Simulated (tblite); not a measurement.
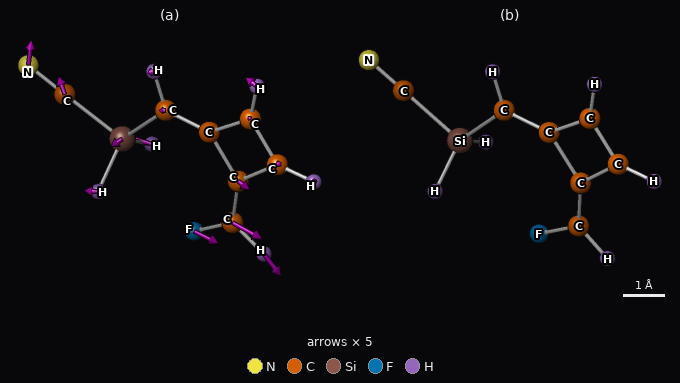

The structure of C7H6FNSi before (left) and after (right) a relaxation, at one scale. The purple arrows give the displacements, magnified 5 times.

Style: ball-and-stick. Shown at a tilt.

The calculation used GFN2-xTB geometry optimisation, gas phase in tblite 0.8.0. 

**Describe what moved and what it gained.**

After 54 geometry steps the energy has fallen by 7.44 kcal/mol. The largest move after the best rigid fit is that of a C atom, 0.17 Å. Largest moves by element: C 0.17 Å, H 0.17 Å, F 0.14 Å, N 0.13 Å, Si 0.07 Å. Near-neighbour distances that change, for instance: C–C 1.431 → 1.497 Å, C–Si 1.806 → 1.872 Å, H–Si 1.497 → 1.462 Å, C–C 1.296 → 1.327 Å. Among the angles between lasting bonds that change: C–C–H 116.1° → 125.2°, C–Si–H 112.7° → 106.4°, C–C–F 128.1° → 122.7°.

Time and hardware: the GFN2-xTB geometry optimisation behind this (16 atoms in its input) took 0.72 s on one thread of Arm Neoverse N1, with a peak memory of 0.18 GiB. The host was shared with other jobs.
